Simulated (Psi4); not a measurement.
**Polarizability calculation of SnCl$_{2}$**

System: SnCl$_{2}$, SMILES [Cl][Sn][Cl].
Method: PBE/def2-SVP, RKS, core potentials def2 (Psi4 1.11).

The geometry comes from this level: PBE0-D4/def2-TZVP.

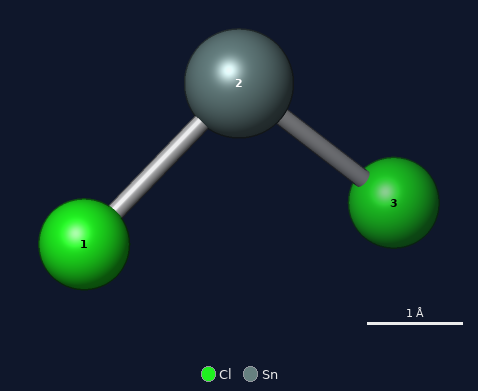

Figure 1. The structure as given in the input (ball-and-stick view, seen at an oblique angle; atoms are numbered from 1 in the order of the input). Sticks mark near contacts.

## Input file (job.inp)
```
memory 1600 MB

molecule {
  0 1
  Cl     1.154200     1.220700     0.756000
  Sn    -0.796900     0.518900    -0.376600
  Cl    -0.368200    -1.804500    -0.392600
  symmetry c1
}

set {
  basis                def2-SVP
  reference            rks
  puream               true
  scf_type             pk
  dft_radial_points    99
  dft_spherical_points 590
  d_convergence        0.0001
  e_convergence        0.0001
}

e = properties("pbe", properties=['dipole_polarizabilities'])
```

Launch command:
```bash
psi4 -i job.inp -o job.out -n 1
```

## What the program printed
```
Psi4 1.11 release

   => Loading Basis Set <=

    Name: DEF2-SVP
    Role: ORBITAL
    Keyword: BASIS

    !!!  WARNING: ECP capability is in beta. Please check occupations closely.  !!!

         ---------------------------------------------------------
                                   SCF
                              RKS Reference
                        1 Threads,   1525 MiB Core
         ---------------------------------------------------------

  ==> Geometry <==

    Molecular point group: c1
    Full point group: Cs

    Geometry (in Angstrom), charge = 0, multiplicity = 1:

       Center              X                  Y                   Z               Mass
    ------------   -----------------  -----------------  -----------------  -----------------
         CL           1.771640920976     1.004910468349    -0.000000000000    34.968852682000
         SN          -0.483403132348     0.300017903792     0.000000000000   119.902201630000
         CL          -0.114134443129    -2.033620432618     0.000000000000    34.968852682000

  Running in c1 symmetry.

  Rotational constants: A =      0.16002  B =      0.07539  C =      0.05125 [cm^-1]
  Rotational constants: A =   4797.17458  B =   2260.14019  C =   1536.31904 [MHz]
  Nuclear repulsion =  210.297974598311555

  Charge       = 0
  Multiplicity = 1
  Electrons    = 56
  Nalpha       = 28
  Nbeta        = 28

  ==> Algorithm <==

  SCF Algorithm Type is PK.
  DIIS enabled.
  MOM disabled.
  Fractional occupation disabled.
  Guess Type is SAD.
  Energy threshold   = 1.00e-04
  Density threshold  = 1.00e-04
  Integral threshold = 1.00e-12

  ==> Primary Basis <==

  Basis Set: DEF2-SVP
    Blend: DEF2-SVP
    Number of shells: 26
    Number of basis functions: 62
    Number of Cartesian functions: 66
    Spherical Harmonics?: true
    Max angular momentum: 2

  Core potential: DEF2-SVP
    Number of shells: 4
    Number of ECP primitives: 18
    Number of ECP core electrons: 28
    Max angular momentum: 3

  ==> DFT Potential <==

   => LibXC <=

    Version 7.1.2

   => Composite Functional: PBE <=

    PBE GGA Exchange-Correlation Functional

    Deriv               =              1
    GGA                 =           TRUE
    Meta                =          FALSE

    Exchange Hybrid     =          FALSE
    MP2 Hybrid          =          FALSE

   => Exchange Functionals <=

    1.0000     XC_GGA_X_PBE

   => Correlation Functionals <=

    1.0000     XC_GGA_C_PBE

   => LibXC Density Thresholds  <==

    XC_GGA_C_PBE:  1.00E-12
    XC_GGA_X_PBE:  1.00E-15

   => Molecular Quadrature <=

    Radial Scheme          =       TREUTLER
    Pruning Scheme         =           NONE
    Nuclear Scheme         =       TREUTLER

    Blocking Scheme        =         OCTREE
    BS radius alpha        =              1
    Pruning alpha          =              1
    Radial Points          =             99
    Spherical Points       =            590
    Total Points           =         162344
    Total Blocks           =           1313
    Max Points             =            255
    Max Functions          =             60
    Weights Tolerance      =       1.00E-15

  ==> Integral Setup <==

  Using in-core PK algorithm.
   Calculation information:
      Number of atoms:                   3
      Number of AO shells:              26
      Number of primitives:             59
      Number of atomic orbitals:        66
      Number of basis functions:        62

      Integral cutoff                 1.00e-12
      Number of threads:                 1

  Performing in-core PK
  Using 3816162 doubles for integral storage.
  We computed 53535 shell quartets total.
  Whereas there are 61776 unique shell quartets.

  ==> DiskJK: Disk-Based J/K Matrices <==

    J tasked:                  Yes
    K tasked:                   No
    wK tasked:                  No
    Memory [MiB]:              926
    Schwarz Cutoff:          1E-12

  Cached 100.0% of DFT collocation blocks in 0.213 [GiB].

  Minimum eigenvalue in the overlap matrix is 2.8770825823E-02.
  Reciprocal condition number of the overlap matrix is 8.8282717083E-03.
    Using symmetric orthogonalization.

  ==> Pre-Iterations <==

  SCF Guess: Superposition of Atomic Densities via on-the-fly atomic UHF (no occupation information).

   -------------------------
    Irrep   Nso     Nmo
   -------------------------
     A         62      62
   -------------------------
    Total      62      62
   -------------------------

  ==> Iterations <==

                        Total Energy        Delta E     RMS |[F,P]|

   @RKS iter SAD: -1132.96471227247207   -1.13296e+03   0.00000e+00
   @RKS iter   1: -1134.07126670884054   -1.10655e+00   5.98524e-03 ADIIS/DIIS
   @RKS iter   2: -1134.08497742276199   -1.37107e-02   5.44912e-03 ADIIS/DIIS
   @RKS iter   3: -1134.13823026747536   -5.32528e-02   8.14758e-04 ADIIS/DIIS
   @RKS iter   4: -1134.14021215115872   -1.98188e-03   3.02568e-04 ADIIS/DIIS
   @RKS iter   5: -1134.14041914529162   -2.06994e-04   5.23569e-05 DIIS
   @RKS iter   6: -1134.14042538380363   -6.23851e-06   1.25286e-05 DIIS
  Energy and wave function converged.

  ==> Post-Iterations <==

   Electrons on quadrature grid:
      Ntotal   =   56.0000010018 ; deviation = 1.002e-06

    Orbital Energies [Eh]
    ---------------------

    Doubly Occupied:

       1A   -100.620870     2A   -100.620786     3A     -9.156229
       4A     -9.156159     5A     -6.983192     6A     -6.983129
       7A     -6.979110     8A     -6.979047     9A     -6.977160
      10A     -6.977097    11A     -4.933366    12A     -3.318089
      13A     -3.312863    14A     -3.310328    15A     -0.980714
      16A     -0.977925    17A     -0.977270    18A     -0.975744
      19A     -0.971575    20A     -0.728200    21A     -0.710624
      22A     -0.442207    23A     -0.325425    24A     -0.293005
      25A     -0.291657    26A     -0.272201    27A     -0.260833
      28A     -0.247153

    Virtual:

      29A     -0.131974    30A     -0.046112    31A     -0.038781
      32A      0.107387    33A      0.181353    34A      0.183202
      35A      0.189066    36A      0.273000    37A      0.280314
      38A      0.281954    39A      0.345586    40A      0.414778
      41A      0.553031    42A      0.614197    43A      0.714973
      44A      0.726739    45A      0.727324    46A      0.728349
      47A      0.731767    48A      0.752769    49A      0.755638
      50A      0.764074    51A      0.770428    52A      0.831280
      53A      0.881319    54A      0.908835    55A      0.917517
      56A      0.949609    57A      1.167937    58A      1.187488
      59A     14.231069    60A     14.542920    61A     14.736067
      62A     51.477916

    Final Occupation by Irrep:
              A
    DOCC [    28 ]
    NA   [    28 ]
    NB   [    28 ]

  @RKS Final Energy: -1134.14042538380363

   => Energetics <=

    Nuclear Repulsion Energy =            210.2979745983115549
    One-Electron Energy =               -2067.0600164337656679
    Two-Electron Energy =                 796.8350007422490080
    DFT Exchange-Correlation Energy =     -74.2133842905987251
    Empirical Dispersion Energy =           0.0000000000000000
    VV10 Nonlocal Energy =                  0.0000000000000000
    Total Energy =                      -1134.1404253838036311

Computation Completed

Properties will be evaluated at   0.000000,   0.000000,   0.000000 [a0]

Properties computed using the PBE density matrix

 Multipole Moments:

 ------------------------------------------------------------------------------------
     Multipole            Electronic (a.u.)      Nuclear  (a.u.)        Total (a.u.)
 ------------------------------------------------------------------------------------

 L = 1.  Multiply by 2.5417464519 to convert [e a0] to [Debye]
 Dipole X            :        -34.0860196           33.1509764           -0.9350432
 Dipole Y            :         21.1543807          -20.5747249            0.5796558
 Dipole Z            :         -0.0000201           -0.0000000           -0.0000201
 Magnitude           :                                                    1.1001394

 ------------------------------------------------------------------------------------

         ---------------------------------------------------------
                       CPSCF Linear Response Solver
         ---------------------------------------------------------

   ==> Requested Responses <==

    Dipole polarizabilities

   ==> Coupled-Perturbed RKS Solver <==

    Maxiter             =         100
    Convergence         =   1.000E-06
    Number of equations =           3
   -----------------------------------------------------
     Iter   Residual RMS      Max RMS  Remain  Time [s]
   -----------------------------------------------------
    Guess      3.494e+00    3.703e+00       3         1
        1      1.086e+00    1.383e+00       3         1
        2      2.101e-01    3.004e-01       3         2
        3      5.787e-02    8.435e-02       3         3
        4      2.025e-02    3.163e-02       3         3
        5      4.731e-03    7.389e-03       3         4
        6      9.652e-04    1.616e-03       3         5
        7      2.013e-04    3.066e-04       3         5
        8      2.042e-05    3.202e-05       2         6
        9      3.545e-06    5.660e-06       2         7
       10      9.471e-07    1.506e-06       2         7
       11      1.517e-07    1.961e-07       0         8
   -----------------------------------------------------

    Solver has converged.

   ==> Response Properties <==

    => Dipole polarizabilities <=

              X          Y          Z
    ----- ---------- ---------- ----------
      X     59.80171    5.85459   -0.00002
      Y      5.85459   65.60796    0.00001
      Z     -0.00002    0.00001   35.45601

	total time  =         11 seconds =       0.18 minutes

    Psi4 run time: 0:00:10.62
```

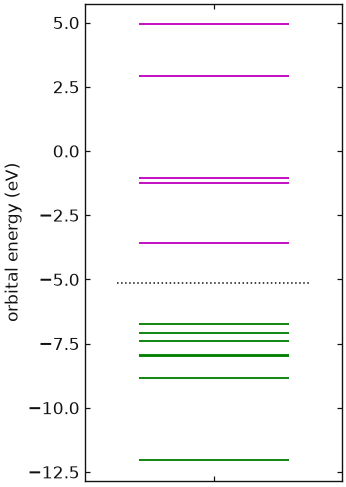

Figure 2. Orbital energies near the frontier; the dotted line parts filled from empty levels, and levels within 0.02 eV of each other stand side by side. Highest filled −6.73 eV, lowest empty −3.59 eV, 3.14 eV apart.

## Key numbers

| quantity | value |
| --- | --- |
| outcome | converged |
| total energy | −1134.140425 hartree |
| basis functions | 62 |
| HOMO | −6.73 eV |
| LUMO | −3.59 eV |
| dipole moment | 2.80 D |
| hardware | 1 thread of Intel Xeon @ 2.90GHz (Ice Lake), 16 GiB of memory available, shared host |
| wall time | 12 s |
| peak memory | 0.46 GiB |
